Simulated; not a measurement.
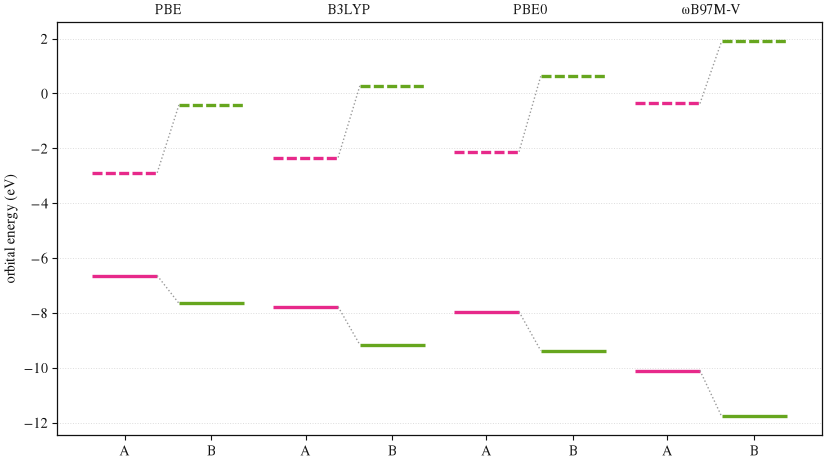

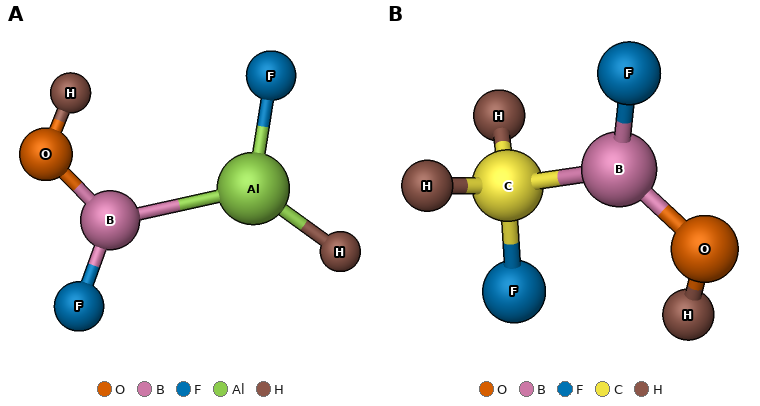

One change: A, AlBH₂OF₂ (SMILES O[B](F)[AlH][F]), becomes B, CH₃BF₂O (SMILES OB(F)CF). AlHF (bound through Al) on B is replaced by CH₂F (bound through C). HOMO (solid) and LUMO (dashed) computed in def2-TZVPP at PBE0-D4/def2-TZVP geometries, both minima by their frequencies, gas phase. Empty levels above zero depend strongly on the basis.

**What does the change do to HOMO and LUMO?**

PBE: the HOMO falls by 1.01 eV, the LUMO rises by 2.47 eV, and the separation goes from 3.75 to 7.23 eV. B3LYP: the HOMO falls by 1.38 eV, the LUMO rises by 2.61 eV, and the separation goes from 5.44 to 9.44 eV. PBE0: the HOMO falls by 1.42 eV, the LUMO rises by 2.76 eV, and the separation goes from 5.83 to 10.01 eV. ωB97M-V: the HOMO falls by 1.67 eV, the LUMO rises by 2.27 eV, and the separation goes from 9.74 to 13.68 eV.

**Do the functionals agree on the effect?**

They agree on the direction for both levels; the HOMO shift lies between −1.67 and −1.01 eV and the LUMO shift between 2.27 and 2.76 eV, while the separations themselves differ by up to 6.5 eV between functionals.

Known limits of this run: one conformer of each flexible molecule.
